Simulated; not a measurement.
## Run report: C₂H₆SSi, molecular dynamics (part 3 of 3)

The same run, continued: C₂H₆SSi; RKS PBE0/def2-SVP. It belongs to a series of runs on one base structure; here: dynamics from the highest image of the converged band.

Geometry of the input (Å):
```
Si -0.9073  1.1579  0.3550
C  0.1972  0.0957  -0.7082
C  1.2592  -0.6938  -0.1074
S  -0.1443  -1.8812  -0.1744
H  -0.4639  2.5757  0.1601
H  -0.8596  0.8459  1.8308
H  -2.3246  1.0325  -0.0977
H  -0.3054  -1.5479  -1.5017
H  2.1048  -1.0461  -0.7164
H  1.5272  -0.5898  0.9629
```

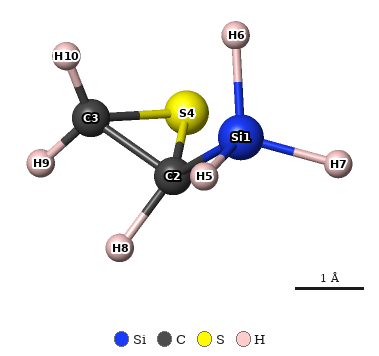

Figure 1. The geometry at step 89 of the log (ball-and-stick view, seen at a tilt; atoms are numbered from 1 in the order of the input).

### What the program printed, continued
```
md step   199: t =    99.50 fs  T =   842.0 K  F+E_penalty+E_count = -20864.46135410 eV  E_kin = 0.870746 eV  conserved = -20863.59060837 eV  (30 SCF iters)
these checks for a lower state are left out or cut short: starts, cluster_reference, orbital_swaps, neighbouring_geometries, increment
1015 factors; integrals over basis functions are off by at most 7.7e-4 eV
mean field -20864.48928868 eV, -766.7558389000 hartree, gradient 1.1e-5 eV, S^2 0.000000; 0 other end points of the search recorded, 0 dependent functions left out
the calculation of the forces begins
reference -20864.48931362 eV, -766.7558398168 hartree; 24, 24 occupied and 70, 70 virtual orbitals, 1015 factors
1015 factors; integrals over basis functions are off by at most 7.7e-4 eV
mean field evaluation 1568: about -20864.4893 eV, gradient 7.5e-3 eV
mean field -20864.48928868 eV, -766.7558389000 hartree, gradient 1.1e-5 eV, S^2 0.000000; 1 other end points of the search recorded, 0 dependent functions left out
the calculation of the forces begins
reference -20864.48931362 eV, -766.7558398168 hartree; 24, 24 occupied and 70, 70 virtual orbitals, 1015 factors
md step   200: t =   100.00 fs  T =   869.1 K  F+E_penalty+E_count = -20864.48928868 eV  E_kin = 0.898762 eV  conserved = -20863.59052713 eV  (26 SCF iters)
```

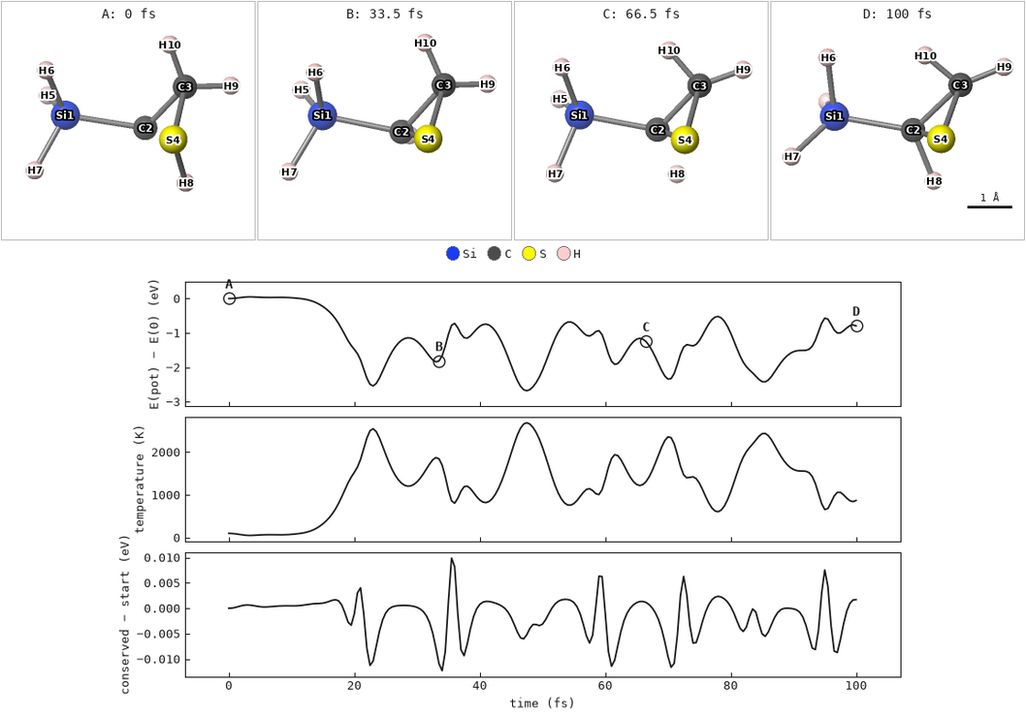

Figure 2. Frames of the molecular dynamics (ball-and-stick, seen at a tilt) above the curves, on which the letters mark them. The trajectory kept here has 201 frames over 100 fs. The temperature starts at 100 K, ranges from 52 to 2688 K and averages 1428 K over the second half. The potential energy ends 0.794 eV below its first value. The conserved quantity stays within 0.022 eV. After an unweighted best fit of the last frame on the first, the root-mean-square displacement is 0.51 Å, and H8 has moved furthest (1.08 Å).

```
Total energy: -20864.48931362 eV, -766.7558398168 hartree
Atom 0 at    -0.951091     1.130941     0.328859 Å, force     1.938828     1.178654     0.863167 eV/Å
Atom 1 at     0.072364    -0.079432    -0.621504 Å, force     0.081502    -2.143203    -6.572089 eV/Å
Atom 2 at     1.353779    -0.846690    -0.072235 Å, force    -2.317227     1.874328     0.500572 eV/Å
Atom 3 at    -0.109042    -1.780648    -0.196513 Å, force    -1.008455    -2.948689     1.187856 eV/Å
Atom 4 at    -0.403433     2.451016    -0.114134 Å, force    -0.456103     0.234388    -0.083925 eV/Å
Atom 5 at    -0.395221     1.020002     1.729358 Å, force    -0.345928    -0.145276    -0.060427 eV/Å
Atom 6 at    -2.402485     1.081309     0.342043 Å, force    -0.649462    -0.323646    -0.302719 eV/Å
Atom 7 at    -0.222378    -0.308079    -1.890752 Å, force     1.302494     1.840663     3.547697 eV/Å
Atom 8 at     2.362612    -1.225473    -0.268830 Å, force    -0.163669     0.579038    -1.076221 eV/Å
Atom 9 at     1.197056    -0.286315     0.821334 Å, force     1.618020    -0.146257     1.996089 eV/Å
Dipole moment:     0.058516     0.121328    -0.054423 e Å
```

### Trajectory as extended XYZ (Å, eV, eV/Å), 10 of the 201 frames kept, from step=0 to step=200
```
10
Properties=species:S:1:pos:R:3:forces:R:3 step=0 time_fs=0.0 energy=-20863.69564 temperature=100.0
Si   -0.9073    1.1579    0.3550   -0.0047  -0.0281   0.0076
C     0.1972    0.0957   -0.7082   -0.0031  -0.0171   0.0063
C     1.2592   -0.6938   -0.1074    0.0033   0.0044  -0.0094
S    -0.1443   -1.8812   -0.1744   -0.0071   0.0153  -0.0015
H    -0.4639    2.5757    0.1601   -0.0009   0.0010  -0.0007
H    -0.8596    0.8459    1.8308    0.0062   0.0075   0.0004
H    -2.3246    1.0325   -0.0977   -0.0033   0.0134  -0.0062
H    -0.3054   -1.5479   -1.5017    0.0060   0.0010  -0.0003
H     2.1048   -1.0461   -0.7164    0.0018   0.0025   0.0016
H     1.5272   -0.5898    0.9629    0.0018   0.0000   0.0023
10
Properties=species:S:1:pos:R:3:forces:R:3 step=22 time_fs=11.0 energy=-20863.68610 temperature=91.3
Si   -0.9103    1.1477    0.3658    0.7009  -0.0599  -0.2023
C     0.2184    0.0937   -0.7427   -0.4375  -0.3364   0.1686
C     1.2694   -0.6908   -0.1118   -0.0987  -0.2534   0.0618
S    -0.1528   -1.8817   -0.1671    0.2651   0.1743  -0.1673
H    -0.5166    2.5623    0.1253    0.1872   0.1966   0.0883
H    -0.9077    0.8832    1.8629    0.1027  -0.0883  -0.3185
H    -2.2572    1.0478   -0.1631   -0.8487  -0.1811  -0.1542
H    -0.3030   -1.3438   -1.5045    0.1017   0.5572   0.4926
H     2.1162   -1.0764   -0.6967   -0.0123   0.0544  -0.0348
H     1.5244   -0.5119    0.9457    0.0396  -0.0633   0.0659
10
Properties=species:S:1:pos:R:3:forces:R:3 step=44 time_fs=22.0 energy=-20866.01038 temperature=2330.8
Si   -0.9112    1.1407    0.3508   -0.1171  -0.0110  -0.5076
C     0.1914    0.0406   -0.7442   -0.9847  -1.1744   3.6847
C     1.2788   -0.7150   -0.1044   -0.0132  -0.7902  -1.0471
S    -0.1505   -1.8782   -0.1509    0.4414   1.3367   0.3237
H    -0.4646    2.5652    0.1943   -0.1214  -0.0024   0.0087
H    -0.8357    0.7830    1.7928    0.1572  -0.1039   0.0258
H    -2.3266    0.9710   -0.1305    0.1970   0.1536   0.0736
H    -0.2369   -0.2453   -1.6509    0.2793   0.2370  -2.6840
H     2.1202   -1.0530   -0.7168    0.0980   0.0145  -0.0429
H     1.5611   -0.4580    0.9146    0.0636   0.3399   0.1651
10
Properties=species:S:1:pos:R:3:forces:R:3 step=67 time_fs=33.5 energy=-20865.51013 temperature=1844.1
Si   -0.9117    1.1288    0.3240   -0.8321  -0.5090   0.7694
C     0.0548   -0.0798   -0.7187    2.2208   1.1512   1.0795
C     1.2995   -0.7652   -0.1269   -1.1494   0.7604   0.1726
S    -0.1336   -1.8337   -0.1288    0.1058   0.7103  -1.5156
H    -0.4716    2.5665    0.2344    0.0202  -0.1965  -0.2229
H    -0.6617    0.6286    1.7043   -0.2559   0.2268   0.3442
H    -2.3996    1.0140   -0.0523    0.7110   0.1783   0.2077
H     0.4430    0.6592   -1.4803   -0.9466  -2.0971  -1.5450
H     2.1251   -1.0099   -0.8008   -0.1290  -0.0812  -0.2799
H     1.6399   -0.3464    0.8033    0.2554  -0.1431   0.9900
10
Properties=species:S:1:pos:R:3:forces:R:3 step=89 time_fs=44.5 energy=-20865.39795 temperature=1745.5
Si   -0.9193    1.1017    0.3285   -0.0671   0.6416   0.1946
C     0.0168   -0.1377   -0.6871    4.0393   1.7715  -2.8954
C     1.2896   -0.7586   -0.0773   -0.1212  -0.0796  -0.4787
S    -0.1159   -1.7701   -0.1534   -1.2692  -2.5215  -0.0681
H    -0.4168    2.4873    0.0678    0.0936   0.0076   0.0568
H    -0.7184    0.7290    1.7734    0.0395   0.0587  -0.2186
H    -2.3819    1.1577    0.0589   -0.0812  -0.2143  -0.1144
H     0.7142    0.0656   -1.7921   -3.5396  -0.1572   2.3364
H     1.9702   -0.9922   -0.8931    0.7129  -0.0544   0.2650
H     1.7298   -0.5904    0.8825    0.1931   0.5477   0.9224
10
Properties=species:S:1:pos:R:3:forces:R:3 step=111 time_fs=55.5 energy=-20864.48972 temperature=868.2
Si   -0.9255    1.0934    0.3372    1.8066   0.4925   0.4623
C     0.1545   -0.0593   -0.7428   -4.3776   0.0132   0.6849
C     1.3205   -0.7544   -0.0328   -0.7439  -0.0301  -2.3116
S    -0.1307   -1.7864   -0.1755    0.3176  -1.9738   1.6814
H    -0.3352    2.4179   -0.0328   -0.3031   0.3356   0.1786
H    -0.7543    0.8863    1.8217    0.0361  -0.0590  -0.2086
H    -2.3517    1.0880    0.0441   -0.6331  -0.2339  -0.3941
H    -0.7929   -0.3049   -1.5148    4.1246   1.1504  -0.1414
H     2.2117   -1.0341   -0.6020   -0.0531  -0.1467  -0.1928
H     1.5527   -0.4292    0.9781   -0.1741   0.4517   0.2414
10
Properties=species:S:1:pos:R:3:forces:R:3 step=133 time_fs=66.5 energy=-20864.94552 temperature=1309.8
Si   -0.9017    1.1129    0.3494   -1.1141   1.0537  -0.5625
C     0.1084   -0.0032   -0.6882    0.9596  -2.2016  -5.5984
C     1.3026   -0.7135   -0.1220   -1.9637   0.6444   0.8555
S    -0.1440   -1.8602   -0.1509    0.5654   1.9053  -0.4045
H    -0.5673    2.5615    0.0624   -0.0535  -0.2431   0.0200
H    -0.7143    0.9126    1.7971    0.0545  -0.2811   0.2904
H    -2.2934    0.8260   -0.1597    0.1300   0.2311   0.4146
H     0.0073    0.2020   -2.1115    0.2755  -0.7601   4.6414
H     2.2829   -1.0692   -0.4048    0.2118   0.0967  -1.2082
H     1.3384   -0.1621    0.7975    0.9345  -0.4453   1.5517
10
Properties=species:S:1:pos:R:3:forces:R:3 step=156 time_fs=78.0 energy=-20864.21674 temperature=606.2
Si   -0.9000    1.1540    0.3497   -1.6351  -1.4293  -1.3899
C     0.0996   -0.0921   -0.7825    1.6124   3.3242   0.1347
C     1.2290   -0.6501   -0.0668    1.2719  -2.8829  -1.2210
S    -0.1355   -1.8783   -0.1413    0.2837   1.7762  -1.5762
H    -0.8303    2.6437    0.1687    0.4289  -0.1975  -0.1095
H    -0.6376    0.7325    1.7471    0.1754   0.1110   0.1621
H    -2.3437    0.7442   -0.0248    0.5616   0.5055   0.4542
H     0.9489    0.3509   -1.6825   -4.2711  -1.2646   1.0052
H     1.8598   -0.8283   -0.9481    1.4117  -0.8940   1.2412
H     1.7185   -0.6403    0.8769    0.1606   0.9513   1.2992
10
Properties=species:S:1:pos:R:3:forces:R:3 step=178 time_fs=89.0 energy=-20865.35861 temperature=1708.2
Si   -0.9340    1.1456    0.3183    0.6552  -0.2766   1.4445
C     0.1180   -0.0321   -0.7141   -2.0485  -1.8826  -2.3741
C     1.3067   -0.7879   -0.0033    0.3301   0.7024  -2.4087
S    -0.1181   -1.8311   -0.1793   -0.2384   0.3156   0.7722
H    -0.6457    2.6020    0.1296    0.1060  -0.0586  -0.2126
H    -0.4381    0.7110    1.6823   -0.2082   0.4045  -0.0426
H    -2.4171    1.0073    0.3821   -0.0238  -0.2344  -0.4842
H    -0.4113   -0.1258   -1.9228    3.0207   0.5892   3.1889
H     2.2094   -1.0885   -0.6053   -0.8921   0.2979   0.1298
H     1.6680   -0.4423    0.9808   -0.7011   0.1426  -0.0132
10
Properties=species:S:1:pos:R:3:forces:R:3 step=200 time_fs=100.0 energy=-20864.48929 temperature=869.1
Si   -0.9511    1.1309    0.3289    1.9388   1.1787   0.8632
C     0.0724   -0.0794   -0.6215    0.0815  -2.1432  -6.5721
C     1.3538   -0.8467   -0.0722   -2.3172   1.8743   0.5006
S    -0.1090   -1.7806   -0.1965   -1.0085  -2.9487   1.1879
H    -0.4034    2.4510   -0.1141   -0.4561   0.2344  -0.0839
H    -0.3952    1.0200    1.7294   -0.3459  -0.1453  -0.0604
H    -2.4025    1.0813    0.3420   -0.6495  -0.3236  -0.3027
H    -0.2224   -0.3081   -1.8908    1.3025   1.8407   3.5477
H     2.3626   -1.2255   -0.2688   -0.1637   0.5790  -1.0762
H     1.1971   -0.2863    0.8213    1.6180  -0.1463   1.9961
```

### Key numbers

| quantity | value |
| --- | --- |
| outcome | finished |
| mean temperature over the second half | 1428 K |
| trajectory | 200 steps, 100 fs |
| ensemble | nve |
| temperature in the input | 100.0 K |
| time step | 0.5 fs |
| potential energy (last step) | −20864.4893 eV |
| mean-field energy (last step) | −20864.4893 eV |
| largest force (length of the vector) (last step) | 6.913 eV/Å |
| wall time | 5.6 min (CPU time 11 min) |
| peak memory | 0.21 GiB |

### Remarks

So short a trajectory is not equilibrated.

Hardware used: 2 threads of Intel Xeon Platinum 8375C (Ice Lake). The host was shared, and the program was a development build.
